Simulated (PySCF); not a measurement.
**Single-point calculation, with input and output: BOCl**

BOCl, computed with RKS-based PBE0, B def2-TZVP, O def2-TZVP, Cl def2-TZVP; non-relativistic Hamiltonian; density fitting (PySCF 2.14.0).

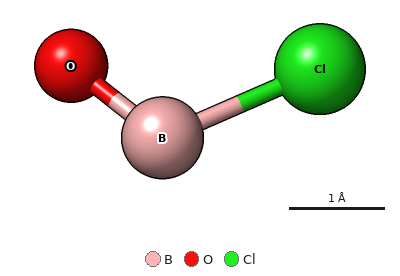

Fig. 1: The structure (ball-and-stick view, seen at a tilt).

### Input
```python
from pyscf import gto, scf, dft
mol = gto.M(atom='''
B      0.000000     0.000000     0.000000
O     -1.105900     0.000000     0.774300
Cl     1.507200     0.000000     1.055400''',
    basis={'B': 'def2-TZVP', 'O': 'def2-TZVP', 'Cl': 'def2-TZVP'},
    charge=0, spin=0)
mf = dft.RKS(mol, xc='PBE0')
mf.grids.atom_grid = (50, 194)
aux = {'B': 'def2-universal-JKFIT', 'O': 'def2-universal-JKFIT', 'Cl': 'def2-universal-JKFIT'}
mf = mf.density_fit(auxbasis=aux)
mf.conv_tol = 1e-08
mf.diis_space = 10
mf.max_cycle = 60
mf.init_guess = 'minao'
mf.verbose = 4
mf.kernel()
```

The script is an equivalent of the set-up of the self-consistent field. The run itself was carried out by a driver, which started from the orbitals of the step before it where there was one and computed the further properties.

Hardware: 2 threads of Arm Neoverse V2, 24 GiB of memory available, shared host.

Command:
```bash
OMP_NUM_THREADS=2 python axn.py task.json out
```

### Log
```
init E= -560.133346844411
  HOMO = -0.366401133597059  LUMO = -0.180182011567545  gap/eV = 5.06728
cycle= 1 E= -559.79972199375  delta_E= 0.334  |g|= 0.971  |ddm|= 1.64
  HOMO = -0.178263064162969  LUMO = -0.0860726218541572  gap/eV = 2.50863
cycle= 2 E= -557.172675656993  delta_E= 2.63  |g|=  3.1  |ddm|= 2.03
  HOMO = -0.306647566056476  LUMO = -0.165193576153946  gap/eV = 3.84916
cycle= 3 E= -560.025614677388  delta_E= -2.85  |g|= 0.158  |ddm|= 1.73
  HOMO = -0.32404948566295  LUMO = -0.168692429226212  gap/eV = 4.22748
cycle= 4 E= -560.028905428821  delta_E= -0.00329  |g|= 0.159  |ddm|= 0.255
  HOMO = -0.327008495055819  LUMO = -0.173082930966572  gap/eV = 4.18853
cycle= 5 E= -560.033945282629  delta_E= -0.00504  |g|= 0.0582  |ddm|= 0.112
  HOMO = -0.326932683934383  LUMO = -0.168444094757305  gap/eV = 4.31269
cycle= 6 E= -560.034573788753  delta_E= -0.000629  |g|= 0.0321  |ddm|= 0.0235
  HOMO = -0.327998203571432  LUMO = -0.168772716837708  gap/eV = 4.33275
cycle= 7 E= -560.034732956674  delta_E= -0.000159  |g|= 0.0165  |ddm|= 0.00805
  HOMO = -0.328397948946443  LUMO = -0.168377835935772  gap/eV = 4.35437
cycle= 8 E= -560.034791049501  delta_E= -5.81e-05  |g|= 0.00217  |ddm|= 0.00688
  HOMO = -0.328506288001956  LUMO = -0.168319237556268  gap/eV = 4.35891
cycle= 9 E= -560.034792070029  delta_E= -1.02e-06  |g|= 0.000213  |ddm|= 0.00118
  HOMO = -0.3285057301556  LUMO = -0.168336736046072  gap/eV = 4.35842
cycle= 10 E= -560.034792082485  delta_E= -1.25e-08  |g|= 5.46e-05  |ddm|= 0.000153
  HOMO = -0.328509547652004  LUMO = -0.168341260812674  gap/eV = 4.35840
cycle= 11 E= -560.03479208327  delta_E= -7.85e-10  |g|= 2.01e-05  |ddm|= 4.9e-05
  HOMO = -0.32850563034215  LUMO = -0.168338355097767  gap/eV = 4.35837
```

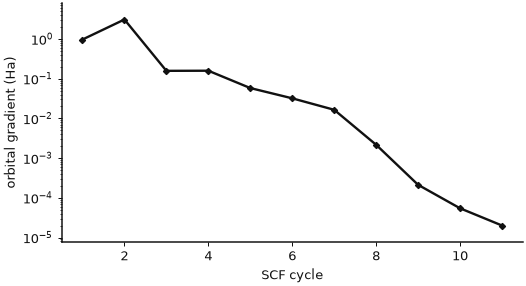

Fig. 2: Convergence of the self-consistent field: orbital gradient against the SCF cycle. The residual comes down, with one marked jump up, by a factor of about 3, at step 2.

```
Extra cycle  E= -560.03479208287  delta_E= 4e-10  |g|= 4.91e-05  |ddm|= 3.33e-05
converged SCF energy = -560.03479208287
```

### Key numbers

| quantity | value |
| --- | --- |
| outcome | converged |
| SCF energy | −560.034792 hartree |
| wall time | 3.4 s (CPU time 6.2 s) |
| peak memory | 0.31 GiB |
